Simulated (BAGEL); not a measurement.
**ROHF/def2-SVPD (density fitting with qzvpp-jkfit) run of CH2GeN (SMILES N#[C][GeH2])**

What is the energy change on altering one bond length of CH2GeN at ROHF/def2-SVPD (density fitting with qzvpp-jkfit)? 

The calculation is run with BAGEL 1.2.2.

3 further runs of the same task are left out: 3 that didn't finish. Runs told in other sessions of the task aren't counted.

### Step 1. The system as given

The species is CH2GeN (5 atoms), meant as a doublet with charge 0. As SMILES, `N#[C][GeH2]`. The coordinates come from a PBE0-D4/def2-TZVP relaxation.

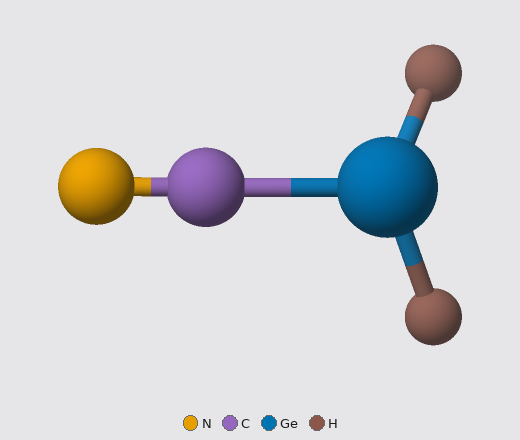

The structure, seen from a chosen angle (nitrogen amber, carbon purple, germanium blue, hydrogen brown).

### Step 2. A single-point energy at ROHF/def2-SVPD (density fitting with qzvpp-jkfit)

job.json reads:

```json
{ "bagel" : [

{
  "title" : "molecule",
  "basis" : "def2-svpd.json",
  "df_basis" : "qzvpp-jkfit",
  "angstrom" : true,
  "geometry" : [
    { "atom" : "N", "xyz" : [       1.590700,      -1.029300,       1.293200 ] },
    { "atom" : "C", "xyz" : [       0.838400,      -0.535900,       0.570400 ] },
    { "atom" : "Ge", "xyz" : [      -0.315900,       0.241400,      -0.740100 ] },
    { "atom" : "H", "xyz" : [      -1.658900,      -0.498000,      -0.695900 ] },
    { "atom" : "H", "xyz" : [      -0.404300,       1.748400,      -0.468900 ] }
  ]
},

{
  "title" : "rohf",
  "nopen" : 1
},

{
  "title" : "print",
  "file" : "orbitals.molden",
  "orbitals" : true
}

]}
```

The basis set def2-SVPD is read from a file made from the Basis Set Exchange's data (not shown).

Started as:

```console
$ BAGEL_NUM_THREADS=1 BAGEL job.json > job.out
```

The log of the run:

```text
* using 1 threads per process

  ===============================================================
  ===============================================================

  *** Geometry ***

  { "atom" : "N", "xyz" : [      3.005987,     -1.945095,      2.443794 ] },
  { "atom" : "C", "xyz" : [      1.584346,     -1.012704,      1.077900 ] },
  { "atom" : "Ge", "xyz" : [     -0.596964,      0.456180,     -1.398586 ] },
  { "atom" : "H", "xyz" : [     -3.134867,     -0.941084,     -1.315060 ] },
  { "atom" : "H", "xyz" : [     -0.764016,      3.303997,     -0.886093 ] },

  Number of auxiliary basis functions:      454

  Since a DF basis is specified, we compute 2- and 3-index integrals:
    o Being stored without compression. Storage requirement is 0.032 GB

  Number of basis functions:       94
  Number of electrons      :       47

    * METHOD: MOLECULE                             0.18

  *** Open-shell HF ***

  === Nuclear Repulsion ===
   137.5848711912

      * DIIS with orbital gradients will be used.

  === ROHF iteration (def2-svpd.json) ===
      0      -2168.26826335          0.03497043           0.12
      1      -2168.35223948          0.03223499           0.12
      2      -2168.37585637          0.02872272           0.12
      3      -2168.46957522          0.00242132           0.12
      4      -2168.47093060          0.00105786           0.12
      5      -2168.47130778          0.00036745           0.12
      6      -2168.47139365          0.00014460           0.12
      7      -2168.47142059          0.00005553           0.12
      8      -2168.47142688          0.00001820           0.12
      9      -2168.47143089          0.00001460           0.12
     10      -2168.47143131          0.00000342           0.12
     11      -2168.47143131          0.00000141           0.12
     12      -2168.47143134          0.00000071           0.12
     13      -2168.47143135          0.00000030           0.12
     14      -2168.47143135          0.00000014           0.12
     15      -2168.47143136          0.00000008           0.12
     16      -2168.47143135          0.00000006           0.12
     17      -2168.47143135          0.00000002           0.12
     18      -2168.47143135          0.00000001           0.11
    * SCF iteration converged.

    * S^2 (ROHF) is 0.7500

    * Permanent dipole moment:
           (    1.003952,    -0.663069,     1.010483) a.u.

    * METHOD: ROHF                                 2.46

    * METHOD: PRINT                                0.02

  ===============================================================
```

Wall time 2.8 s (1 thread of Arm Neoverse V2, shared host).

### Step 3. The distorted shape

hf.json reads:

```json
{ "bagel": [

{
  "title": "molecule",
  "basis": "def2-svpd.json",
  "df_basis": "qzvpp-jkfit",
  "angstrom": true,
  "geometry": [
    { "atom": "N", "xyz": [       2.262210,      -0.659595,       1.271100 ] },
    { "atom": "C", "xyz": [       1.509910,      -0.166195,       0.548300 ] },
    { "atom": "Ge", "xyz": [       0.355610,       0.611105,      -0.762200 ] },
    { "atom": "H", "xyz": [      -1.658900,      -0.498000,      -0.695900 ] },
    { "atom": "H", "xyz": [       0.267210,       2.118105,      -0.491000 ] }
  ]
},

{
  "title": "rohf",
  "nopen": 1
},

{
  "title": "print",
  "file": "orbitals.molden",
  "orbitals": true
}

]}
```

The basis set def2-SVPD is read from a file made from the Basis Set Exchange's data (not shown).

Started as:

```console
$ BAGEL_NUM_THREADS=1 BAGEL hf.json > hf.out
```

The log of the run:

```text
* using 1 threads per process

  ===============================================================
  ===============================================================

  *** Geometry ***

  { "atom" : "N", "xyz" : [      4.274957,     -1.246454,      2.402031 ] },
  { "atom" : "C", "xyz" : [      2.853316,     -0.314063,      1.036137 ] },
  { "atom" : "Ge", "xyz" : [      0.672006,      1.154821,     -1.440349 ] },
  { "atom" : "H", "xyz" : [     -3.134867,     -0.941084,     -1.315060 ] },
  { "atom" : "H", "xyz" : [      0.504954,      4.002638,     -0.927856 ] },

  Number of auxiliary basis functions:      454

  Since a DF basis is specified, we compute 2- and 3-index integrals:
    o Being stored without compression. Storage requirement is 0.032 GB

  Number of basis functions:       94
  Number of electrons      :       47

    * METHOD: MOLECULE                             0.18

  *** Open-shell HF ***

  === Nuclear Repulsion ===
   133.5375712644

      * DIIS with orbital gradients will be used.

  === ROHF iteration (def2-svpd.json) ===
      0      -2168.19133946          0.03468444           0.12
      1      -2168.26662390          0.03272813           0.12
      2      -2168.28696854          0.02977512           0.12
      3      -2168.38753293          0.00228695           0.12
      4      -2168.38888823          0.00101257           0.12
      5      -2168.38935597          0.00042119           0.12
      6      -2168.38952169          0.00022404           0.12
      7      -2168.38959338          0.00012542           0.12
      8      -2168.38961788          0.00004779           0.12
      9      -2168.38964651          0.00003385           0.12
     10      -2168.38965222          0.00001239           0.12
     11      -2168.38965326          0.00000644           0.12
     12      -2168.38965334          0.00000361           0.12
     13      -2168.38965370          0.00000163           0.12
     14      -2168.38965367          0.00000066           0.12
     15      -2168.38965372          0.00000032           0.12
     16      -2168.38965371          0.00000022           0.12
     17      -2168.38965372          0.00000007           0.12
     18      -2168.38965372          0.00000003           0.12
     19      -2168.38965372          0.00000002           0.12
     20      -2168.38965372          0.00000001           0.12
    * SCF iteration converged.

    * S^2 (ROHF) is 0.7500

    * Permanent dipole moment:
           (    0.494352,    -0.886082,     0.936772) a.u.

    * METHOD: ROHF                                 2.71

    * METHOD: PRINT                                0.02

  ===============================================================
```

It took 3.3 s on 1 thread of Arm Neoverse V2, shared host.

### Step 4. Outcome

At ROHF/def2-SVPD (density fitting with qzvpp-jkfit):

| quantity | value |
| --- | --- |
| first shape: total energy | -2168.47143 Eh |
| first shape: dipole moment | 3.99 D |
| first shape: ⟨S²⟩ | 0.750 |
| distorted shape: total energy | -2168.38965 Eh |
| distorted shape: dipole moment | 3.51 D |
| distorted shape: ⟨S²⟩ | 0.750 |
| energy change with the Ge3–H4 bond stretched from 1.534 to 2.301 Å | 2.225 eV |

What this shows: With the Ge3–H4 bond stretched from 1.534 to 2.301 Å the energy rises by 2.23 eV (51 kcal/mol). The first shape isn't relaxed at this level, so the change isn't measured from a minimum.
